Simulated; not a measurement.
## Charge state 0 of Si_i (6-fold void) in SiC (F-43m)

One charge state (0) of a self-interstitial in SiC (F-43m), run in a cell of 54 host atoms with 1 Si put in.

Calculated with an electronic-structure code; plane-wave PAW DFT, r2SCAN; relaxation and single points of a defect supercell.

### 1. The starting structure

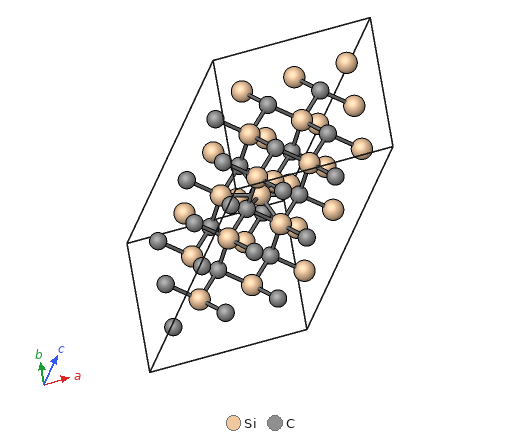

Start, viewed from a free direction; silicon light orange, carbon grey. Bonds to atoms that aren't drawn are left out.

The cell holds 55 atoms: 28 Si and 27 C. Cell: a = 9.242 Å, b = 9.242 Å, c = 9.242 Å, α = 60.0°, β = 60.0°, γ = 60.0°. It derives from SiC (space group F-43m). Nearest the centre at fractional (0.208, 0.208, 0.708): Si55 at 0.00 Å, C6 at 1.81 Å, Si23 at 1.81 Å, Si11 at 1.81 Å, C24 at 1.81 Å, C12 at 1.81 Å, Si29 at 1.81 Å, C10 at 2.83 Å.

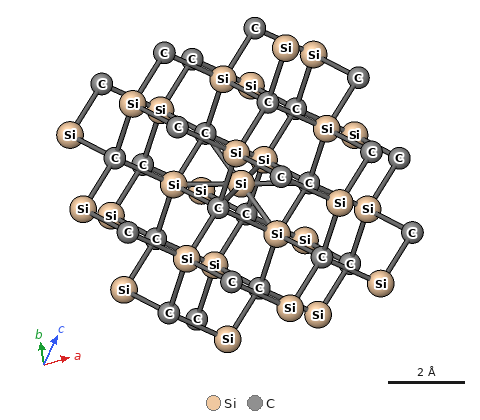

The atoms within 5 Å of the centre.

As a file:

```xyz
55
Lattice="0.0000 6.5348 6.5348 6.5348 0.0000 6.5348 6.5348 6.5348 0.0000" Properties=species:S:1:pos:R:3 pbc="T T T"
Si    0.0000    0.0000    0.0000
C     1.0891    1.0891    1.0891
Si    2.1783    2.1783    0.0000
C     3.2674    3.2674    1.0891
Si    4.3566    4.3566    0.0000
C     5.4457    5.4457    1.0891
Si    2.1783    0.0000    2.1783
C     3.2674    1.0891    3.2674
Si    4.3566    2.1783    2.1783
C     5.4457    3.2674    3.2674
Si    6.5348    4.3566    2.1783
C     7.6240    5.4457    3.2674
Si    4.3566    0.0000    4.3566
C     5.4457    1.0891    5.4457
Si    6.5348    2.1783    4.3566
C     7.6240    3.2674    5.4457
Si    8.7131    4.3566    4.3566
C     9.8023    5.4457    5.4457
Si    0.0000    2.1783    2.1783
C     1.0891    3.2674    3.2674
Si    2.1783    4.3566    2.1783
C     3.2674    5.4457    3.2674
Si    4.3566    6.5348    2.1783
C     5.4457    7.6240    3.2674
Si    2.1783    2.1783    4.3566
C     3.2674    3.2674    5.4457
Si    4.3566    4.3566    4.3566
C     5.4457    5.4457    5.4457
Si    6.5348    6.5348    4.3566
C     7.6240    7.6240    5.4457
Si    4.3566    2.1783    6.5348
C     5.4457    3.2674    7.6240
Si    6.5348    4.3566    6.5348
C     7.6240    5.4457    7.6240
Si    8.7131    6.5348    6.5348
C     9.8023    7.6240    7.6240
Si    0.0000    4.3566    4.3566
C     1.0891    5.4457    5.4457
Si    2.1783    6.5348    4.3566
C     3.2674    7.6240    5.4457
Si    4.3566    8.7131    4.3566
C     5.4457    9.8023    5.4457
Si    2.1783    4.3566    6.5348
C     3.2674    5.4457    7.6240
Si    4.3566    6.5348    6.5348
C     5.4457    7.6240    7.6240
Si    6.5348    8.7131    6.5348
C     7.6240    9.8023    7.6240
Si    4.3566    4.3566    8.7131
C     5.4457    5.4457    9.8023
Si    6.5348    6.5348    8.7131
C     7.6240    7.6240    9.8023
Si    8.7131    8.7131    8.7131
C     9.8023    9.8023    9.8023
Si    5.9903    5.9903    2.7228
```

Screening for the image-charge correction: ε∞ = 7.01, ε0 = 10.34, computed on the host (DFPT, PBEsol, on the LDA cell), and a cell off the functional's own equilibrium shifts the ionic part.

The cell's shortest repeat is 9.2 Å.

### 2. Relaxing the atoms, r2SCAN

Each atom starts 0.05 Å or so off its site in a random direction: a symmetric start keeps its symmetry, and would miss off-centre moves and Jahn–Teller distortions. Forces are taken on a 2×2×2 shifted mesh.

Contents of q0.relax/input.yaml:

```yaml
crystal:
  lattice:
    - [0.0, 2.17828075, 2.17828075]
    - [2.17828075, 0.0, 2.17828075]
    - [2.17828075, 2.17828075, 0.0]
  atoms:
    - { symbol: Si, position: [0.0, 0.0, 0.0] }
    - { symbol: C, position: [0.25, 0.25, 0.25] }
  supercell: [3, 3, 3]
  defects:
    - { interstitial: { symbol: Si, position: [0.208333, 0.208333, 0.708333] } }
basis:
  ecutwfc: 500
  xc_grid: 2
hamiltonian:
  xc: r2scan
kpoints:
  mp_grid: { grid: [2, 2, 2], shift: [0.5, 0.5, 0.5] }
scf:
  occupations: { method: fixed }
  max_iter: 80
output:
  forces: true
  charged_corrections: { epsilon: 7.01, static_epsilon: 10.34 }
relax:
  f_tol: 0.02
  max_steps: 80
  random_displacement: { amplitude: 0.05, seed: 3413 }
checkpoint:
  write: "../q0.relax.run"
  compress: false
  write_wavefunctions: true
  write_every: 100000
```

On the command line:

```bash
$ dft run input.yaml --threads 4 --pin off --max-ram 7536MiB --backend cpu --events-out ev --progress --plain --runs-dir out
```

Numbers of over 12 decimals in the logs are rounded to 6 here.

Log:

```text
[... repeated set-up lines and file paths are left out, and long positions are rounded to six places ...]
Engine: dft, aarch64-unknown-linux-gnu
Pseudopotentials: kind: paw
Pseudopotential: Si, paw, valence charge 4, recommended cutoff 500 eV (meta_gga), Si.paw
Pseudopotential: C, paw, valence charge 4, recommended cutoff 500 eV (meta_gga), C.paw
Functional definition: r2SCAN
  parameter k0 = 0.174
  parameter k1 = 0.065
  parameter a1 = 4.9479
  exchange = r2scan_x(k0 = k0, k1 = k1, a1 = a1)
  correlation = r2scan_c
Crystal: 55 atoms, lattice volume = 558.130 Å³
Basis set: ecut = 500 eV, 14163 PW (Γ), exchange–correlation on 144×144×144 points (8 copies of the dense FFT grid, shifted against one another)
Bands: 165, of which v1, the nominal top of the filled ones, is band 110 counted from 1 (109 counted from 0)
Symmetry: 1 space group operations
k-points: 4 of 8 (time reversal used)
Non-local potential: Si, projectors of the file, l = 0: 2, l = 1: 2, l = 2: 2
Non-local potential: C, projectors of the file, l = 0: 2, l = 1: 2, l = 2: 1
PAW form: soft (Blöchl's): semilocal exchange-correlation on the pseudo side does not see the compensation charge
PAW frozen core: Si, regenerated for the run's functional (the file was generated under x = pbe(κ = 0.804, μ = 0.219515), c = pbe(β = 0.066725))
PAW frozen core: C, regenerated for the run's functional (the file was generated under x = pbe(κ = 0.804, μ = 0.219515), c = pbe(β = 0.066725))
PAW one-centre angular grid: Si, 302 points (default); XC on 160 Gauss nodes
PAW one-centre angular grid: C, 302 points (default); XC on 239 of its mesh's 2573 points in the sphere
Initial density: superposition of atomic densities (neutral atoms: chi_scale 0, normalization atom), corrected by the library's trained network
Initial wavefunctions: pseudopotential atomic-orbital guess
Functional: x = r2scan, c = r2scan; τ floored in thin density (d = 2e-4 eV/Å³)
SCF iter   1: F=—  HF=-24684.146315 eV  |F-HF|=—  |Δ(HF+E_count)|=         —  Δρ=8.73e-3  dr2=5.86e-1  dr2_τ=5.32e0  ethr=1.77e-3  ⟨swp⟩=5.0  Hψ=2348  notcnv=0  defer=212
preconditioner: auto → Resta (q_TF=auto, 2.336 Å⁻¹)  ε∞=4.3  [insulator: Δε(μ)=0.067 eV  Ē_g=12.804 eV  n_scr=112 (ndim 8)  ℏωp=23.3 eV  f_vac=0.000  ε∞_Penn≈4.3]
SCF iter   2: F=—  HF=-24685.279790 eV  |F-HF|=—  |Δ(HF+E_count)|=    1.13e0  Δρ=5.64e-3  dr2=1.61e-1  dr2_τ=2.17e-3  ethr=2.67e-4  ⟨swp⟩=3.0  Hψ=1148  notcnv=0  defer=212
SCF iter   3: F=—  HF=-24685.263868 eV  |F-HF|=—  |Δ(HF+E_count)|=   1.59e-2  Δρ=1.11e-3  dr2=1.10e-2  dr2_τ=1.00e-3  ethr=7.34e-5  ⟨swp⟩=3.0  Hψ=918  notcnv=0  defer=212
SCF iter   4: F=—  HF=-24685.262637 eV  |F-HF|=—  |Δ(HF+E_count)|=   1.23e-3  Δρ=3.72e-4  dr2=1.03e-3  dr2_τ=5.80e-5  ethr=5.00e-6  ⟨swp⟩=3.0  Hψ=918  notcnv=0  defer=212
SCF iter   5: F=—  HF=-24685.262558 eV  |F-HF|=—  |Δ(HF+E_count)|=   7.89e-5  Δρ=2.30e-4  dr2=6.10e-4  dr2_τ=1.83e-5  ethr=4.66e-7  ⟨swp⟩=2.0  Hψ=1104  notcnv=0  defer=212
SCF iter   6: F=—  HF=-24685.262552 eV  |F-HF|=—  |Δ(HF+E_count)|=   6.04e-6  Δρ=7.63e-5  dr2=5.74e-5  dr2_τ=2.16e-6  ethr=2.77e-7  ⟨swp⟩=2.2  Hψ=651  notcnv=0  defer=212
SCF iter   7: F=—  HF=-24685.262564 eV  |F-HF|=—  |Δ(HF+E_count)|=   1.17e-5  Δρ=3.61e-5  dr2=1.01e-5  dr2_τ=4.62e-7  ethr=4.55e-9  ⟨swp⟩=5.0  Hψ=2192  notcnv=0
SCF iter   8: F=-24685.262566 eV  HF=-24685.262566 eV  |F-HF|=1.22e-7  |Δ(HF+E_count)|=   2.34e-6  Δρ=9.17e-6  dr2=6.10e-7  dr2_τ=1.45e-8  ethr=4.55e-9  ⟨swp⟩=4.0  Hψ=1882  notcnv=0
SCF 1 converged in 8 iterations: F = -24685.262566 eV  dr2 = 6.10e-7
  greatest PAW one-centre occupation: 0.756 electrons in one spin orbital (limit 2), on the Si atom at site 54 (counted from 0), in its partial waves of l = 0
relax step   1: F+E_penalty+E_count = -24685.26256601 eV  Δ(F+E_penalty+E_count) = +0.000e0 eV  max|allowed force component| = 1.544e1 eV/Å  Δτ_max = 0.0000 Å  (8 SCF iters, dr2 threshold 1.00e-5 eV, accepted)
[... the SCF cycles and remarks between the steps are left out from here to the last step ...]
relax step   2: F+E_penalty+E_count = -24692.27971289 eV  Δ(F+E_penalty+E_count) = -7.017e0 eV  max|allowed force component| = 5.386e0 eV/Å  Δτ_max = 0.1927 Å  (6 SCF iters, dr2 threshold 1.00e-4 eV, accepted)
relax step   3: F+E_penalty+E_count = -24693.82176811 eV  Δ(F+E_penalty+E_count) = -1.542e0 eV  max|allowed force component| = 4.654e-1 eV/Å  Δτ_max = 0.2000 Å  (6 SCF iters, dr2 threshold 1.00e-4 eV, accepted)
relax step   4: F+E_penalty+E_count = -24693.88059925 eV  Δ(F+E_penalty+E_count) = -5.883e-2 eV  max|allowed force component| = 1.117e0 eV/Å  Δτ_max = 0.2000 Å  (6 SCF iters, dr2 threshold 1.35e-5 eV, accepted)
relax step   5: F+E_penalty+E_count = -24694.04244959 eV  Δ(F+E_penalty+E_count) = -1.619e-1 eV  max|allowed force component| = 3.572e-1 eV/Å  Δτ_max = 0.0436 Å  (4 SCF iters, dr2 threshold 7.80e-5 eV, accepted)
relax step   6: F+E_penalty+E_count = -24694.28077772 eV  Δ(F+E_penalty+E_count) = -2.383e-1 eV  max|allowed force component| = 4.799e-1 eV/Å  Δτ_max = 0.2000 Å  (6 SCF iters, dr2 threshold 1.30e-5 eV, accepted)
relax step   7: F+E_penalty+E_count = -24694.13428909 eV  Δ(F+E_penalty+E_count) = +1.465e-1 eV  max|allowed force component| = 1.802e0 eV/Å  Δτ_max = 0.1953 Å  (6 SCF iters, dr2 threshold 2.36e-5 eV, rejected (line search))
relax step   8: F+E_penalty+E_count = -24694.39712286 eV  Δ(F+E_penalty+E_count) = -1.163e-1 eV  max|allowed force component| = 3.829e-1 eV/Å  Δτ_max = 0.0976 Å  (8 SCF iters, accepted)
relax step   9: F+E_penalty+E_count = -24694.47984532 eV  Δ(F+E_penalty+E_count) = -8.272e-2 eV  max|allowed force component| = 2.879e-1 eV/Å  Δτ_max = 0.0976 Å  (5 SCF iters, dr2 threshold 9.34e-5 eV, accepted)
relax step  10: F+E_penalty+E_count = -24694.48974749 eV  Δ(F+E_penalty+E_count) = -9.902e-3 eV  max|allowed force component| = 5.913e-1 eV/Å  Δτ_max = 0.1203 Å  (5 SCF iters, dr2 threshold 4.68e-5 eV, accepted)
relax step  11: F+E_penalty+E_count = -24694.50868395 eV  Δ(F+E_penalty+E_count) = -1.894e-2 eV  max|allowed force component| = 2.096e-1 eV/Å  Δτ_max = 0.0503 Å  (4 SCF iters, dr2 threshold 1.00e-4 eV, accepted)
relax step  12: F+E_penalty+E_count = -24694.51929814 eV  Δ(F+E_penalty+E_count) = -1.061e-2 eV  max|allowed force component| = 5.896e-2 eV/Å  Δτ_max = 0.0127 Å  (4 SCF iters, dr2 threshold 5.52e-6 eV, accepted)
relax step  13: F+E_penalty+E_count = -24694.51977059 eV  Δ(F+E_penalty+E_count) = -4.724e-4 eV  max|allowed force component| = 4.845e-2 eV/Å  Δτ_max = 0.0075 Å  (5 SCF iters, accepted)
SCF iter   1: F=—  HF=-24694.520473 eV  |F-HF|=—  |Δ(HF+E_count)|=         —  Δρ=2.06e-4  dr2=3.21e-4  dr2_τ=2.14e-4  ethr=1.60e-6  ⟨swp⟩=5.0  Hψ=1319  notcnv=0  defer=212
SCF iter   2: F=—  HF=-24694.520426 eV  |F-HF|=—  |Δ(HF+E_count)|=   4.74e-5  Δρ=1.06e-4  dr2=6.28e-5  dr2_τ=7.26e-7  ethr=1.46e-7  ⟨swp⟩=3.0  Hψ=1106  notcnv=0  defer=211
SCF iter   3: F=—  HF=-24694.520167 eV  |F-HF|=—  |Δ(HF+E_count)|=   2.59e-4  Δρ=2.26e-5  dr2=2.77e-6  dr2_τ=1.48e-7  ethr=2.85e-8  ⟨swp⟩=2.0  Hψ=896  notcnv=0  defer=204
SCF iter   4: F=—  HF=-24694.520167 eV  |F-HF|=—  |Δ(HF+E_count)|=   4.90e-7  Δρ=5.98e-6  dr2=1.64e-7  dr2_τ=8.66e-9  ethr=1.26e-9  ⟨swp⟩=2.0  Hψ=896  notcnv=0  defer=204
SCF iter   5: F=-24694.520167 eV  HF=-24694.520167 eV  |F-HF|=6.71e-9  |Δ(HF+E_count)|=   8.58e-8  Δρ=1.48e-6  dr2=1.70e-8  dr2_τ=2.05e-9  ethr=4.55e-11  ⟨swp⟩=4.0  Hψ=1888  notcnv=0
SCF 14 converged in 5 iterations: F = -24694.520167 eV  dr2 = 1.70e-8
relax step  14: F+E_penalty+E_count = -24694.52016725 eV  Δ(F+E_penalty+E_count) = -3.967e-4 eV  max|allowed force component| = 1.135e-2 eV/Å  Δτ_max = 0.0040 Å  (5 SCF iters, accepted)
NSCF: frozen V_eff on 4 k-points
the band table was solved once a step of the walk had ended and its energy, with any forces and stress, was formed, with the checks that follow a solve (3799 applications of the Hamiltonian). They found nothing against the state; [...]
iter 1 solved again at ethr=7.77e-12 eV; its pass at ethr=3.10e-3 eV (dr2=1.71e-8 eV) is discarded
SCF iter   1: F=—  HF=-24694.520167 eV  |F-HF|=—  |Δ(HF+E_count)|=         —  Δρ=1.48e-6  dr2=1.70e-8  dr2_τ=2.05e-9  ethr=7.77e-12  ⟨swp⟩=1.0  Hψ=1836  notcnv=0
SCF iter   2: F=-24694.520167 eV  HF=-24694.520167 eV  |F-HF|=1.12e-9  |Δ(HF+E_count)|=  5.68e-10  Δρ=6.90e-7  dr2=2.71e-9  dr2_τ=1.60e-10  ethr=7.75e-12  ⟨swp⟩=3.0  Hψ=1466  notcnv=0
SCF 15 converged in 2 iterations: F = -24694.520167 eV  dr2 = 2.71e-9
NSCF: frozen V_eff on 4 k-points
the band table was solved once a step of the walk had ended and its energy, with any forces and stress, was formed, with the checks that follow a solve (2395 applications of the Hamiltonian). They found nothing against the state; [...]
SCF converged after 2 iterations
Free energy (F): -24694.520167 eV
Harris-Foulkes:  -24694.520167 eV  (|F-HF|=1.12e-9)
Internal energy: -24694.520167 eV  (E = F + TS)
E sigma→0 (E₀):  -24694.520167 eV
Fermi energy:    12.218036 eV
--- Per-component energies (eV) ---
  E_band       = 752.899552
  E_kinetic    = 3746.819637
  E_local      = -2785.000890  (includes V_loc(G=0)·N_el)
  E_nonlocal   = 1385.469170
  E_hartree    = 885.145296
  E_xc         = -2797.949185
  E_vxc        = -3269.346285  (∫ρ·V_xc dr)
  E_paw        = -17267.704919  (= ΣΔE_a)
  E_vpaw       = -249.667579  (= ΣTr[D̂ρ^β])
  E_aug_tail   = 0.000229  (compensation charges beyond the density's cutoff)
  E_vtau       = 154.334764  (kinetic-family band-sum trace: ∫τ·v_τ [+ j·A + Jᵃ·Aᵃ] dr)
  E_ewald      = -7858.490491
  E_core_change = -2.809014  (= ΣΔE_core)
  E_smearing   = -0.000000  (= −TS)
  E_closure    = 0.000000  (closes the sum)
  Σ components = -24694.520167   (vs F -24694.520167, Δ=0.00e0)
--- Forces (eV/Å), atoms counted from 1 ---
  atom   1  Si    -0.00255039    -0.00031252    -0.00239561
  atom   2  C      0.01103692     0.00604349    -0.00168556
  [... 3 atoms left out ...]
  atom   6  C      0.00173665     0.00125833     0.00276528
  [... 3 atoms left out ...]
  atom  10  C     -0.00084936    -0.00196948    -0.00000883
  atom  11  Si     0.00088870    -0.00421958    -0.00144068
  atom  12  C      0.00066504     0.00105569     0.00450788
  [... 9 atoms left out ...]
  atom  22  C      0.00252682    -0.00432980     0.00077957
  atom  23  Si     0.01136470     0.00077646    -0.00414206
  atom  24  C      0.00019096    -0.00635873     0.00108709
  [... 2 atoms left out ...]
  atom  27  Si     0.00280626    -0.00293082     0.00227957
  [... 1 atom left out ...]
  atom  29  Si    -0.00228122    -0.00161358    -0.00365728
  [... 25 atoms left out ...]
  atom  55  Si    -0.00641240     0.00236504     0.00012690
  max |Σ_I F_I| component: 2.99e-3 eV/Å
--- Band table (eV) ---
  k-point 0: bands = ["-7.2341", "-5.9121", "-5.2481", "-5.0591", [... 157 left out ...] "18.4190", "18.4616", "18.6216", "18.6938"]
  k-point 1: bands = ["-7.1344", "-5.9818", "-5.5367", "-5.3099", [... 157 left out ...] "18.2360", "18.3705", "18.4022", "18.5448"]
  [... further k-points left out ...]
--- Relaxed structure (14 steps of the walk, 13 accepted, 0 SCFs on fresh bases) ---
  F+E_penalty+E_count = -24694.52016725 eV   max|allowed force component| = 1.135e-2 eV/Å
  atoms:
    - { symbol: Si, position: [-0.020045, -0.009343, 0.010238] }
    - { symbol: C, position: [0.088397, 0.085919, 0.068409] }
    [... 3 atoms left out ...]
    - { symbol: C, position: [0.061601, 0.093142, 0.758504] }
    [... 3 atoms left out ...]
    - { symbol: C, position: [0.082909, 0.418229, 0.413658] }
    - { symbol: Si, position: [-0.019814, 0.345125, 0.655668] }
    - { symbol: C, position: [0.088027, 0.403982, 0.751286] }
    [... 9 atoms left out ...]
    - { symbol: C, position: [0.417090, 0.088943, 0.408911] }
    - { symbol: Si, position: [0.425664, -0.032269, 0.632954] }
    - { symbol: C, position: [0.416416, 0.092517, 0.758467] }
    [... 2 atoms left out ...]
    - { symbol: Si, position: [0.332448, 0.334667, 0.333508] }
    [... 1 atom left out ...]
    - { symbol: Si, position: [0.347439, 0.348280, 0.653987] }
    [... 25 atoms left out ...]
    - { symbol: Si, position: [0.179946, 0.150808, 0.814383] }
```

The job ended after 4.3 min (4 threads of Arm Neoverse V2, shared host; peak memory 2.8 GiB; 17 min of CPU time).

Step by step:

```tsv
step	energy less that of the first step (eV)	largest force component (eV/Å)
1	0.0000	15.4403
2	-7.0171	5.3863
3	-8.5592	0.4654
4	-8.6180	1.1170
5	-8.7799	0.3572
6	-9.0182	0.4799
7	-8.8717	1.8015
8	-9.1346	0.3829
9	-9.2173	0.2879
10	-9.2272	0.5913
11	-9.2461	0.2096
12	-9.2567	0.0590
13	-9.2572	0.0485
14	-9.2576	0.0113
```

Relaxation step 7 was tried and not accepted.

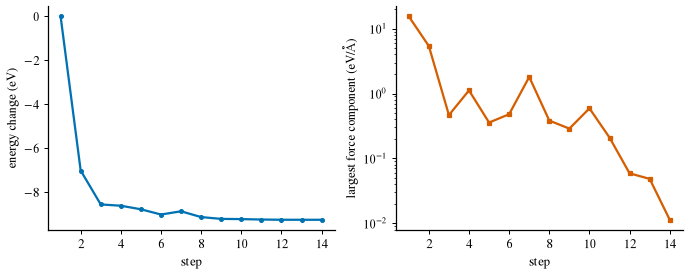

Energy and largest force along the relaxation.

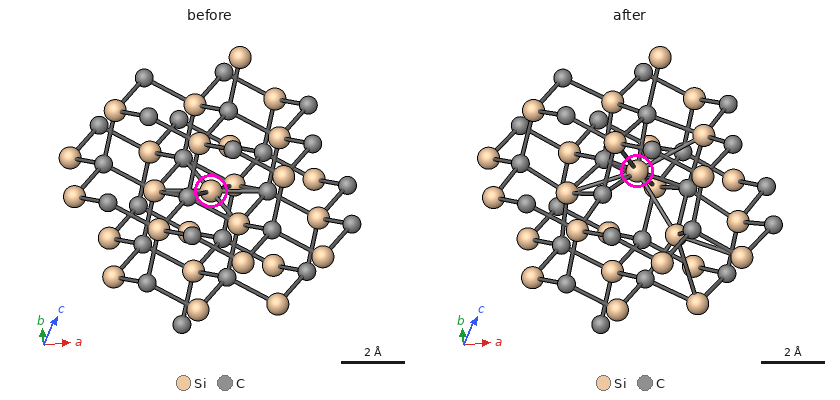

Before and after: the atoms that start within 5 Å of the centre. Si55, which moves most, is ringed if it is among them.

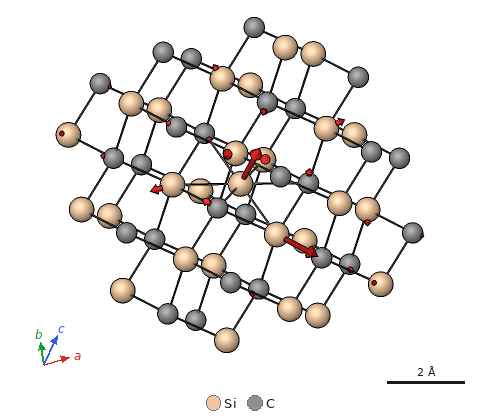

Displacements in the relaxation from the typed sites near the centre, exaggerated, the mean shift taken out; the longest in the cell stands for 0.81 Å.

The atoms that moved most (Å, from the sites as typed, ahead of the random displacement, the mean shift of all atoms taken out):

```tsv
atom	dx	dy	dz	length
Si55	0.319	0.495	-0.563	0.815
Si23	-0.430	0.371	0.390	0.689
Si11	0.007	-0.214	-0.054	0.221
Si1	0.007	-0.077	-0.194	0.209
Si29	0.016	-0.003	0.188	0.189
C6	0.121	-0.099	-0.080	0.176
Si19	0.020	0.169	0.015	0.171
C24	0.117	0.041	0.056	0.136
```

The largest force component ends at 0.0113 eV/Å, within the tolerance of 0.02 eV/Å. The energy fell by 9.26 eV, counted from the randomly displaced start.

Neighbours of Si55 at the end:

```tsv
atom	distance (Å)
C6	1.780
C24	1.818
C12	1.918
C2	1.924
Si11	2.354
Si1	2.365
Si29	2.398
Si19	2.409
Si23	2.453
```

Among the bonds that opened: Si23–C6 1.89 to 2.75 Å.

Among the atoms that came to bonding distance: Si1–Si55 2.37 Å (from 2.83); C2–Si55 1.92 Å (from 2.83); Si7–Si55 2.52 Å (from 2.83).

(Part 1 of 2 ends here.)

[Logs are printed without paths, hosts, clocks, repeated set-up lines and the standing remarks that a program may print on its own settings, such as how far it seeks lower states.]

[Hosts, paths, dates, database ids (printed as entryN), source tags and the programs' standing remarks are cut or masked in the printed files.]

[A defect's name tells the site on which it was built; relaxed atoms can leave that site.]

[For some hosts the program warned that the k-mesh of the response run may be too coarse for force constants and the static dielectric constant; such warnings are not shown here.]
